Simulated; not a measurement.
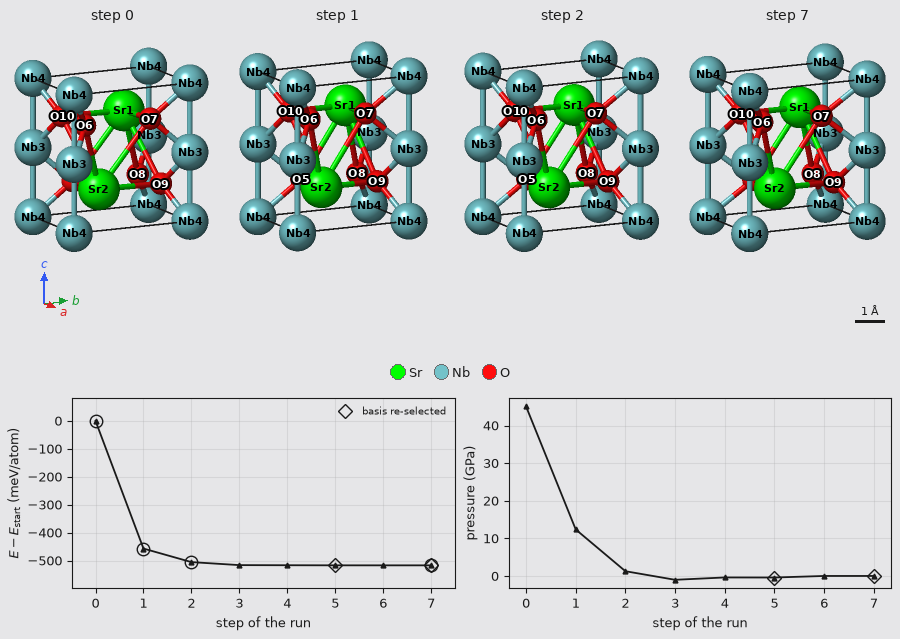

Frames of a relaxation of solid SrNbO3 (built on the hexagonal perovskite (2H) type) (coarse preliminary run), marked on the history of the run. Style: ball-and-stick. Shown: the cell of the calculation, slightly off an axis.

Case: hexagonal perovskite (2H) type (P6_3/mmc, No. 194).

Computed with DFT r2SCAN, scalar-relativistic, plane waves, PAW. Settings: plane-wave cutoff 500 eV; k-point mesh 6 × 6 × 4; occupations gaussian; smearing width 0.1 eV; no spin polarisation; cell and atoms relaxed; force threshold 0.04 eV/Å; at most 70 steps.

Question: Describe the path.

Answer: The largest moves relative to the cell, 0.19 Å, are those of O5, O6, O7, O8, O9 and O10. O5 goes along [1 2 0]. Nb and Sr stay in place. The volume changes by +5.8 %, with a = b 5.668 → 5.747 Å (+1.4 %), c 4.842 → 4.982 Å (+2.9 %). Some distances before and after: Nb3–O10 1.876 → 2.058 Å, Nb3–Nb4 2.421 → 2.491 Å, Sr1–Nb3 3.489 → 3.544 Å, Sr1–O5 3.040 → 3.005 Å. Among the angles between lasting bonds that change: Sr2–O8–Sr2 171.8° → 179.2°, Sr1–O8–Sr1 105.6° → 112.0°, Sr1–O8–Nb3 167.4° → 161.2°. The space group stays P6_3/mmc (No. 194). Over 5 accepted moves (7 points after the start) the energy falls by 517 meV per atom. Largest force component: 8.3 eV/Å at the start, 0.017 eV/Å at the end. The pressure goes from 45.08 to 0.04 GPa. At 2 points the geometry stayed and the basis and grid were re-selected for the new cell (energy shift of 0.3 meV per atom at most each time). From step 0 to 1: O atoms move most (0.19 Å), volume −2.9 %, energy −457 meV per atom. From step 1 to 2: O atoms move most (0.03 Å), volume +9.1 %, energy −48.5 meV per atom. From step 2 to 7: O atoms move most (0.02 Å), volume −0.1 %, energy −11.6 meV per atom.

| step | E − E(0), meV/atom | largest force component, eV/Å | pressure, GPa | volume, Å³/atom | note |
| --- | --- | --- | --- | --- | --- |
| 0 | 0.00 | 8.3191 | 45.08 | 13.469 |  |
| 1 | -456.89 | 0.8270 | 12.38 | 13.082 |  |
| 2 | -505.38 | 0.5100 | 1.29 | 14.273 |  |
| 3 | -516.15 | 0.0120 | -0.98 | 14.399 |  |
| 4 | -516.59 | 0.0199 | -0.36 | 14.301 |  |
| 5 | -516.92 | 0.0200 | -0.38 | 14.301 | same geometry, new basis |
| 6 | -516.99 | 0.0169 | 0.04 | 14.253 |  |
| 7 | -516.97 | 0.0170 | 0.04 | 14.253 | same geometry, new basis |

Time and hardware: the r2SCAN cell relaxation behind this (10 atoms in its input) took 3 min of wall time on one thread of Arm Neoverse V1, with a peak memory of 0.83 GiB. The command was `dft run input.yaml --threads 1 --pin off --max-ram 2560MiB --backend cpu --events-out ev --progress --plain --runs-dir out`. The host was shared with other jobs. The program was a development build.
